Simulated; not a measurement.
# Single-point calculation of EuN

The run: single-point calculation of EuN (Fm-3m, 2 atoms in the cell). Method and program: DFT, PBE, plane waves, PAW, Ueff = 6 eV on Eu f, spin-polarised.

The structure was built on a prototype by a generator; it need not be a known phase. Figures and captions count atoms from 1; the log counts them from 0 in places.

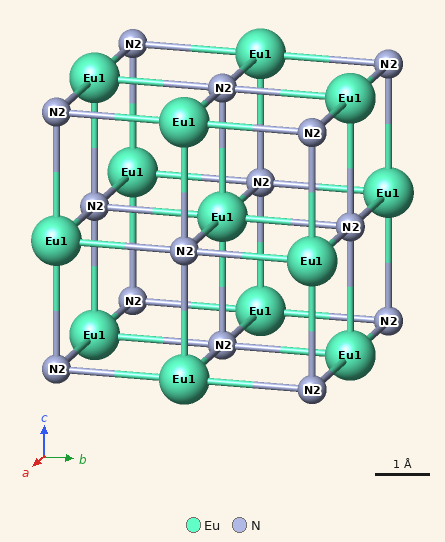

Figure 1. The input geometry (ball-and-stick view of the cell 4 times as large as that of the calculation, set on its symmetry axes, seen slightly off an axis; atoms are numbered from 1 in the order of the input). Near neighbours in the crystal (not all of them lie inside the picture): Eu has 6 N at 2.51 Å; N has 6 Eu at 2.51 Å.

## Results in brief

| quantity | value |
| --- | --- |
| outcome | converged |
| space group (tolerance 0.01 Å) | Fm-3m (225) |
| electrons treated | 22 |
| free energy | −9151.3237 eV |
| Fermi energy | 14.069 eV |
| net moment of the cell | 6.00 μB |
| integrated absolute moment | 6.36 μB |
| pressure | 1.48 GPa |
| largest force (length of the vector) | under 0.001 eV/Å |
| hardware | 4 threads of Arm Neoverse V1, 24 GiB of memory available, shared host |
| wall time | 30 s (CPU time 95 s) |
| peak memory | 0.94 GiB |

Settings chosen away from the usual ones: basis.xc_grid = 4, scf.mixing.preconditioner = "kerker_dos", basis.ecutwfc = "51.4 Ry". DFT+U on an f shell has many self-consistent states, and spin–orbit coupling is left out here.

## The input
```yaml
crystal:
  lattice:
    - [0.0, 2.5069990537, 2.5069990537]
    - [2.5069990537, 0.0, 2.5069990537]
    - [2.5069990537, 2.5069990537, 0.0]
  atoms:
    - { symbol: Eu, position: [0.5, 0.5, 0.5], spin: 6.0 }
    - { symbol: "N", position: [0.0, 0.0, 0.0] }
basis:
  ecutwfc: "51.4 Ry"
  ecutrho_ratio: 4
  xc_grid: 4
kpoints:
  mp_grid: { grid: [8, 8, 8] }
hamiltonian:
  xc: pbe
  hubbard: { sites: [{ species: Eu, l: f, u_eff: 6.0 }] }
scf:
  occupations: { method: gaussian, width: 0.05 }
  mixing: { preconditioner: kerker_dos }
output:
  forces: true
  stress: true
  write_density: true
  write_potential: true
  elf: true
  volumetric_format: npy
magnetization:
  spin_polarized: true
```

Run as:
```bash
dft run input.yaml --threads 4 --pin off --max-ram 6144MiB --backend cpu --events-out ev --progress --plain --runs-dir out
```

## What the program printed
```
Eu: projections on atomic orbitals take those of the free atom [Kr 4d10] 4f7 5s2 5p6 5d0 6s2, of charge +0.00 (hamiltonian.pseudopotentials.projection_atoms); the dataset's partial waves leave at most 1.0e-3 of an orbital's norm unspanned inside its sphere
N: projections on atomic orbitals take those of the free atom [He] 2s2 2p3, of charge +0.00 (hamiltonian.pseudopotentials.projection_atoms); the dataset's partial waves leave at most 9.3e-9 of an orbital's norm unspanned inside its sphere
Engine: dft, aarch64-unknown-linux-gnu
Pseudopotentials: kind: paw
Pseudopotential: Eu, paw, valence charge 17, recommended cutoff 420 eV (normal), Eu.paw
Pseudopotential: N, paw, valence charge 5, recommended cutoff 420 eV (normal), N.paw
Functional definition: PBE
  parameter kappa = 0.804
  parameter beta = 0.06672455060314922
  exchange = pbe_x(kappa = kappa, mu = beta*pi^2/3)
  correlation = pbe_c(beta = beta)
Crystal: 2 atoms, lattice volume = 31.513 Å³
Basis set: ecut = 699.3326265218916 eV, 1363 PW (Γ), exchange–correlation on 128×128×128 points (64 copies of the dense FFT grid, shifted against one another)
Bands: 21, of which v1, the nominal top of the filled ones, is band 11 counted from 1 (10 counted from 0)
Symmetry: 48 space group operations
Space group: Fm-3m (ITA 225), of the structure as read, at distance tolerance 3.2e-5 Å
Magnetic group: BNS 225.116 (UNI 1618), of the structure as read, at distance tolerance 3.2e-5 Å
k-points: 29 of 512
Non-local potential: Eu, projectors of the file, l = 0: 3, l = 1: 2, l = 2: 2, l = 3: 3
Non-local potential: N, projectors of the file, l = 0: 2, l = 1: 2, l = 2: 1
PAW form: soft (Blöchl's): semilocal exchange-correlation on the pseudo side does not see the compensation charge
PAW one-centre angular grid: Eu, 590 points (default); XC on 64 Gauss nodes
PAW one-centre angular grid: N, 110 points (default); XC on 64 Gauss nodes
Initial density: superposition of atomic densities (chi_scale 0.1, normalization cell)
Initial wavefunctions: pseudopotential atomic-orbital guess
Functional: x = pbe(κ = 0.804, μ = 0.2195149727645171), c = pbe(β = 0.06672455060314922)
spin=Collinear: DOS-adaptive Kerker preconditioning applied to the charge; magnetization (m = ρ↑ − ρ↓) channel mixes plain (no charge-response kernel on spin).
SCF iter   1: F=—  HF=-9153.723999 eV  |F-HF|=—  |Δ(HF+E_count)|=         —  Δρ=8.88e-2 (↑8.88e-2 ↓8.18e-2)  dr2=1.25e1  dr2_m=1.20e-1  M=6.000 μB ∫|m|=6.061 μB  β_m=0.30  ethr=3.10e-3  ⟨swp⟩=5.5  Hψ=5224  notcnv=0  defer=6
SCF iter   2: F=—  HF=-9151.268338 eV  |F-HF|=—  |Δ(HF+E_count)|=    2.46e0  Δρ=3.93e-2 (↑3.93e-2 ↓3.24e-2)  dr2=8.92e-1  dr2_m=4.77e-2  M=5.988 μB ∫|m|=6.189 μB  β_m=0.28  ethr=3.10e-3  ⟨swp⟩=3.6  Hψ=3204  notcnv=0
SCF iter   3: F=—  HF=-9151.153278 eV  |F-HF|=—  |Δ(HF+E_count)|=   1.15e-1  Δρ=1.98e-2 (↑1.98e-2 ↓1.72e-2)  dr2=2.19e-1  dr2_m=2.76e-2  M=6.000 μB ∫|m|=6.163 μB  β_m=0.59  ethr=3.10e-3  ⟨swp⟩=2.4  Hψ=1969  notcnv=0
SCF iter   4: F=—  HF=-9151.282353 eV  |F-HF|=—  |Δ(HF+E_count)|=   1.29e-1  Δρ=1.20e-2 (↑1.20e-2 ↓6.17e-3)  dr2=1.34e-1  dr2_m=2.99e-3  M=5.999 μB ∫|m|=6.265 μB  β_m=0.54  ethr=9.94e-4  ⟨swp⟩=3.3  Hψ=2805  notcnv=0  defer=1
SCF iter   5: F=—  HF=-9151.263298 eV  |F-HF|=—  |Δ(HF+E_count)|=   1.91e-2  Δρ=5.56e-3 (↑5.56e-3 ↓1.53e-3)  dr2=2.29e-2  dr2_m=1.39e-3  M=6.000 μB ∫|m|=6.277 μB  β_m=0.77  ethr=6.11e-4  ⟨swp⟩=2.0  Hψ=1930  notcnv=0
SCF iter   6: F=—  HF=-9151.263934 eV  |F-HF|=—  |Δ(HF+E_count)|=   6.37e-4  Δρ=1.23e-3 (↑1.23e-3 ↓7.66e-4)  dr2=1.81e-4  dr2_m=2.45e-4  M=6.000 μB ∫|m|=6.304 μB  β_m=0.73  ethr=1.04e-4  ⟨swp⟩=3.0  Hψ=2260  notcnv=0  defer=1
SCF iter   7: F=—  HF=-9151.267623 eV  |F-HF|=—  |Δ(HF+E_count)|=   3.69e-3  Δρ=1.11e-3 (↑1.11e-3 ↓6.06e-4)  dr2=2.51e-4  dr2_m=1.41e-4  M=6.000 μB ∫|m|=6.329 μB  β_m=0.86  ethr=8.24e-7  ⟨swp⟩=2.0  Hψ=2357  notcnv=0
Symmetry: 12 space group operations
k-points: 65 of 512
Initial density: handed on by an earlier stage of this run
spin=Collinear: DOS-adaptive Kerker preconditioning applied to the charge; magnetization (m = ρ↑ − ρ↓) channel mixes plain (no charge-response kernel on spin).
SCF iter   1: F=—  HF=-9151.319173 eV  |F-HF|=—  |Δ(HF+E_count)|=         —  Δρ=2.53e-2 (↑2.53e-2 ↓9.45e-4)  dr2=3.26e-2  dr2_m=4.88e-2  M=6.000 μB ∫|m|=6.348 μB  ethr=4.55e-6  ⟨swp⟩=7.9  Hψ=16171  notcnv=0  defer=234
iteration 1: the SCF starts in the orbital order of the open f shells that the search before it chose, by its bands or by converging an SCF in each of two, with that order's moments; no other order was found more than 0.2 meV higher (one found slightly lower counts as degenerate)
SCF iter   2: F=—  HF=-9151.329295 eV  |F-HF|=—  |Δ(HF+E_count)|=   1.01e-2  Δρ=5.10e-3 (↑5.10e-3 ↓3.05e-3)  dr2=2.32e-2  dr2_m=7.75e-4  M=6.000 μB ∫|m|=6.334 μB  β_m=0.30  ethr=4.55e-6  ⟨swp⟩=3.3  Hψ=8157  notcnv=0
SCF iter   3: F=—  HF=-9151.323807 eV  |F-HF|=—  |Δ(HF+E_count)|=   5.49e-3  Δρ=1.04e-3 (↑1.04e-3 ↓1.04e-3)  dr2=8.43e-4  dr2_m=5.50e-5  M=6.000 μB ∫|m|=6.353 μB  β_m=0.29  ethr=4.55e-6  ⟨swp⟩=2.4  Hψ=5754  notcnv=0  defer=49
SCF iter   4: F=—  HF=-9151.323674 eV  |F-HF|=—  |Δ(HF+E_count)|=   1.34e-4  Δρ=6.51e-4 (↑3.23e-4 ↓6.51e-4)  dr2=6.58e-5  dr2_m=3.15e-5  M=6.000 μB ∫|m|=6.352 μB  β_m=0.37  ethr=3.83e-6  ⟨swp⟩=1.6  Hψ=3409  notcnv=0  defer=48
SCF iter   5: F=—  HF=-9151.323706 eV  |F-HF|=—  |Δ(HF+E_count)|=   3.27e-5  Δρ=3.37e-4 (↑2.99e-4 ↓3.37e-4)  dr2=1.48e-5  dr2_m=1.66e-5  M=6.000 μB ∫|m|=6.354 μB  β_m=0.69  ethr=2.99e-7  ⟨swp⟩=2.4  Hψ=4022  notcnv=0  defer=48
SCF iter   6: F=—  HF=-9151.323744 eV  |F-HF|=—  |Δ(HF+E_count)|=   3.78e-5  Δρ=8.03e-5 (↑8.03e-5 ↓4.00e-5)  dr2=7.85e-7  dr2_m=9.63e-7  M=6.000 μB ∫|m|=6.357 μB  β_m=0.79  ethr=6.73e-8  ⟨swp⟩=2.0  Hψ=4036  notcnv=0  defer=48
SCF iter   7: F=—  HF=-9151.323746 eV  |F-HF|=—  |Δ(HF+E_count)|=   2.01e-6  Δρ=3.22e-5 (↑3.22e-5 ↓2.13e-5)  dr2=6.99e-8  dr2_m=1.80e-7  M=6.000 μB ∫|m|=6.358 μB  β_m=0.90  ethr=4.55e-10  ⟨swp⟩=11.8  Hψ=18332  notcnv=0
SCF iter   8: F=—  HF=-9151.323748 eV  |F-HF|=—  |Δ(HF+E_count)|=   1.48e-6  Δρ=2.19e-5 (↑2.19e-5 ↓9.35e-6)  dr2=8.98e-8  dr2_m=5.20e-8  M=6.000 μB ∫|m|=6.358 μB  β_m=0.95  ethr=3.18e-10  ⟨swp⟩=9.7  Hψ=17093  notcnv=0
SCF iter   9: F=-9151.323748 eV  HF=-9151.323748 eV  |F-HF|=9.39e-10  |Δ(HF+E_count)|=   4.73e-7  Δρ=1.27e-5 (↑1.27e-5 ↓3.84e-6)  dr2=2.80e-8  dr2_m=1.72e-8  M=6.000 μB ∫|m|=6.358 μB  ethr=3.18e-10  ⟨swp⟩=9.2  Hψ=16613  notcnv=0
SCF 1 converged in 9 iterations: F = -9151.323748 eV  dr2 = 2.80e-8
  greatest PAW one-centre occupation: 0.999 electrons in one spin orbital (limit 2), on the Eu atom at site 0 (counted from 0), in its partial waves of l = 0
Symmetry: 6 space group operations
k-points: 90 of 512
Initial density: read from a saved state, or passed on in memory by an earlier SCF of this step, an earlier step, the calling program or the single point that the run made first
Starting moments: Σ|m| = 6 μB on 1 of 2 sites; this step starts from the density that it was given
Initial wavefunctions: those read from a saved state, or passed on in memory by an earlier step or the calling program
spin=Collinear: DOS-adaptive Kerker preconditioning applied to the charge; magnetization (m = ρ↑ − ρ↓) channel mixes plain (no charge-response kernel on spin).
iter 1 solved again at ethr=1.27e-10 eV; its pass at ethr=4.55e-6 eV (dr2=2.80e-8 eV) is discarded
SCF iter   1: F=—  HF=-9151.323748 eV  |F-HF|=—  |Δ(HF+E_count)|=         —  Δρ=1.27e-5 (↑1.27e-5 ↓3.84e-6)  dr2=2.80e-8  dr2_m=1.72e-8  M=6.000 μB ∫|m|=6.358 μB  ethr=1.27e-10  ⟨swp⟩=1.0  Hψ=20609  notcnv=0
SCF iter   2: F=—  HF=-9151.323600 eV  |F-HF|=—  |Δ(HF+E_count)|=   1.48e-4  Δρ=5.99e-5 (↑4.92e-5 ↓5.99e-5)  dr2=1.58e-6  dr2_m=1.62e-7  M=6.000 μB ∫|m|=6.358 μB  ethr=4.55e-6  ⟨swp⟩=1.0  Hψ=14532  notcnv=0
SCF iter   3: F=—  HF=-9151.323748 eV  |F-HF|=—  |Δ(HF+E_count)|=   1.48e-4  Δρ=9.22e-6 (↑9.22e-6 ↓7.09e-6)  dr2=2.20e-8  dr2_m=1.10e-8  M=6.000 μB ∫|m|=6.358 μB  ethr=4.55e-10  ⟨swp⟩=2.0  Hψ=10260  notcnv=0
SCF iter   4: F=-9151.323748 eV  HF=-9151.323748 eV  |F-HF|=7.40e-10  |Δ(HF+E_count)|=   5.89e-7  Δρ=1.31e-6 (↑1.31e-6 ↓1.07e-6)  dr2=1.01e-9  dr2_m=3.60e-11  M=6.000 μB ∫|m|=6.358 μB  ethr=4.45e-10  ⟨swp⟩=1.0  Hψ=8840  notcnv=0
an SCF along what the orbitals of the run's state read of its open shells (or to have them read: on a GPU, or by another smearing), with 42 of the crystal's symmetry operations given up (90 k-points in place of 29), reached no lower state that the run goes on to. This is no proof of a minimum
SCF converged after 16 iterations (7 of them in the search for the orbital order of the open f shells)
Magnetization: 6.0000 μB (14.0000 up, 8.0000 down)
Absolute magnetization: 6.3583 μB (∫|ρ↑−ρ↓|, with the PAW one-centre terms)
Spin contamination: 0.0532 ħ² per cell (⟨S²⟩ above its minimum at these occupations)
Per-site moments (μB) at R_I (Å): [(5.956423417128302, 1.03413710965125), (-0.17751882425198545, 1.03413710965125)]
Free energy (F): -9151.323748 eV
Harris-Foulkes:  -9151.323748 eV  (|F-HF|=9.39e-10)
Internal energy: -9151.323519 eV  (E = F + TS)
E sigma→0 (E₀):  -9151.323633 eV
Entropy (-TS):   -0.000230 eV (-0.115 meV/atom)
Fermi energy:    14.068673 eV
--- Per-component energies (eV) ---
  E_band       = 44.569548
  E_kinetic    = 502.571513
  E_local      = -1694.326108  (includes V_loc(G=0)·N_el)
  E_nonlocal   = 469.006195
  E_hartree    = 642.412981
  E_xc         = -249.400484
  E_vxc        = -294.657474  (∫ρ·V_xc dr)
  E_hubbard    = 0.419964  (on-site DFT+U / exact-exchange correction)
  E_vhub       = -17.419990  (the Hubbard potential's part of the band-sum identity)
  E_paw        = -6488.739609  (= ΣΔE_a)
  E_vpaw       = -205.427775  (= ΣTr[D̂ρ^β])
  E_aug_tail   = 0.000002  (compensation charges beyond the density's cutoff)
  E_ewald      = -2333.267972
  E_smearing   = -0.000230  (= −TS)
  E_closure    = 0.000000  (closes the sum)
  Σ components = -9151.323748   (vs F -9151.323748, Δ=0.00e0)
--- Forces (eV/Å), atoms counted from 1 ---
  atom   1  Eu     0.00000000     0.00000000     0.00000000
  atom   2  N     -0.00000000     0.00000000    -0.00000000
  max |Σ_I F_I| component: 7.44e-29 eV/Å
--- Stress (GPa, compression-positive) ---
        1.482728      -0.610989      -0.610989
       -0.610989       1.482728      -0.610989
       -0.610989      -0.610989       1.482728
  P = ⅓ Tr σ = 1.4827 GPa (14.827 kbar)
--- Band table (eV; the first three rows and the last of 130) ---
  k-point 0 ↑: bands = ["-27.8509", "-5.8263", "-5.8263", "-5.7967", "1.3235", "8.2412", "8.2412", "8.4485", "8.5597", "8.7524", "8.7524", "13.2265", "14.4670", "14.4670", "15.4339", "16.6148", "16.6148", "16.6443", "17.5161", "18.7547", "18.7547"]
  k-point 1 ↑: bands = ["-27.8355", "-6.0364", "-5.8409", "-5.8143", "1.5901", "8.2408", "8.2659", "8.4267", "8.5782", "8.7313", "8.7569", "12.9409", "13.5046", "13.8277", "15.0280", "16.8567", "17.0311", "17.0676", "18.4539", "19.6074", "19.6145"]
  k-point 2 ↑: bands = ["-27.7983", "-6.5015", "-5.8761", "-5.8499", "2.1847", "8.2722", "8.3191", "8.3922", "8.6275", "8.6954", "8.7743", "11.8107", "12.4597", "12.7689", "14.6568", "17.4146", "18.0537", "18.0881", "20.0610", "21.3604", "21.3657"]
  k-point 64 ↓: bands = ["-25.0672", "-5.3774", "-3.9108", "-3.9108", "3.1724", "10.1606", "11.6830", "11.6830", "17.9378", "19.0001", "19.0001", "19.1042", "19.1504", "19.1504", "19.2176", "19.6636", "20.9982", "20.9982", "21.8636", "24.9800", "24.9800"]
Occupation matrices written to [file]
```

## File rho_z.tsv
```
# z_ang	rho[e/angstrom^3]	rho_spin[e/angstrom^3]
# format = dft-planar-average/11
# lattice	0.000000000	2.506999054	2.506999054
# lattice	2.506999054	0.000000000	2.506999054
# lattice	2.506999054	2.506999054	0.000000000
# sites	2
# site	63	2.506999054	2.506999054	2.506999054
# site	7	0.000000000	0.000000000	0.000000000
0.000000	5.387662e-1	-1.264818e-2
0.110795	5.326100e-1	-1.204764e-2
0.221590	5.141770e-1	-1.018997e-2
0.332384	4.850439e-1	-6.956505e-3
0.443179	4.509513e-1	-2.228047e-3
0.553974	4.221726e-1	4.197396e-3
0.664769	4.104810e-1	1.292842e-2
0.775563	4.250697e-1	2.557842e-2
0.886358	4.705656e-1	4.558743e-2
0.997153	5.476478e-1	7.897605e-2
1.107948	6.541343e-1	1.342057e-1
1.218742	7.850646e-1	2.197678e-1
1.329537	9.319383e-1	3.387163e-1
1.440332	1.081253e0	4.818904e-1
1.551127	1.213587e0	6.245990e-1
1.661921	1.306099e0	7.317654e-1
1.772716	1.339488e0	7.717531e-1
1.883511	1.306099e0	7.317654e-1
1.994306	1.213587e0	6.245990e-1
2.105100	1.081253e0	4.818904e-1
2.215895	9.319383e-1	3.387163e-1
2.326690	7.850646e-1	2.197678e-1
2.437485	6.541343e-1	1.342057e-1
2.548279	5.476478e-1	7.897605e-2
2.659074	4.705656e-1	4.558743e-2
2.769869	4.250697e-1	2.557842e-2
2.880664	4.104810e-1	1.292842e-2
2.991458	4.221726e-1	4.197396e-3
3.102253	4.509513e-1	-2.228047e-3
3.213048	4.850439e-1	-6.956505e-3
3.323843	5.141770e-1	-1.018997e-2
3.434637	5.326100e-1	-1.204764e-2
```

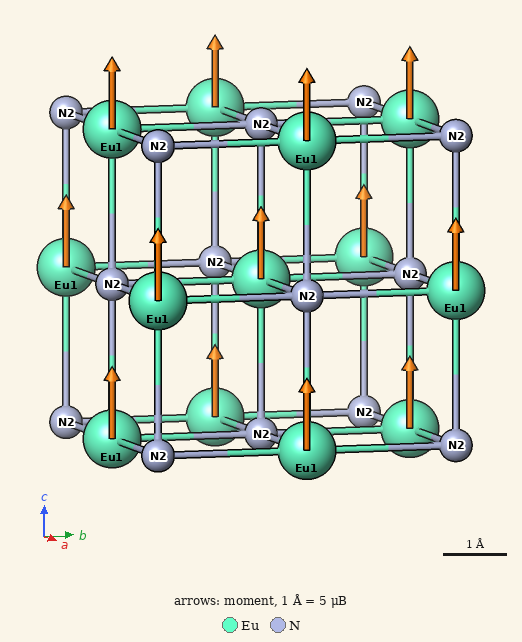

Figure 2. Magnetic moments of the sites as orange arrows (ball-and-stick view of the cell 4 times as large as that of the calculation, set on its symmetry axes, seen slightly off an axis; atoms are numbered from 1 in the order of the input); small moments hardly show. The run is collinear, so the axis drawn is arbitrary. Site moments: Eu1 (5.96 μB); N2 (−0.18 μB). They are counted near the atoms and needn't add up to the moment of the cell.

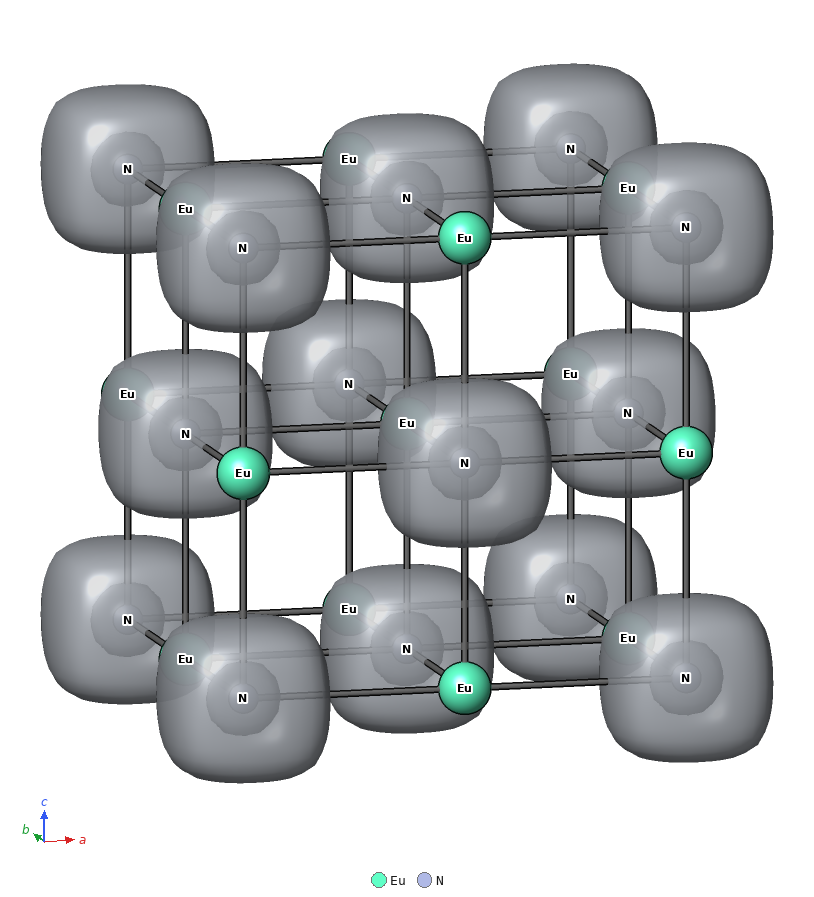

Figure 3. Isosurface of the electron localisation function at 0.65 (grey), seen slightly off an axis. Core shells and regions of very low density are left out. Sticks mark near contacts. The outline is the cell set on symmetry axes. Along the contacts the grid gives the following. Eu–N (2.51 Å): the ELF peaks at about 0.80 in the valence shell of N, 0.7 Å from its nucleus, and drops to about 0.15 between the two atoms. The fields are those of the smooth PAW valence density.

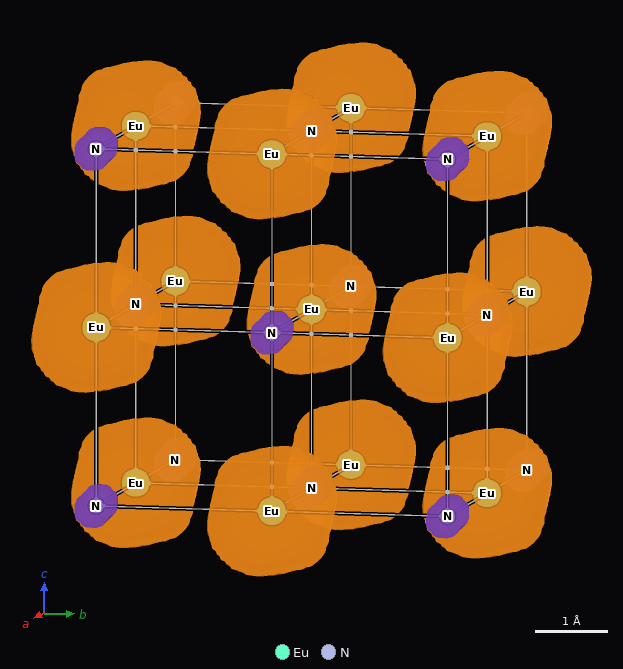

Figure 4. Isosurfaces of the spin density at +0.15 (orange) and −0.15 e/Å³ (purple), seen slightly off an axis. Sticks mark near contacts. The outline is the cell set on symmetry axes. The cell of the calculation (2 atoms) carries 6.0 μB net.
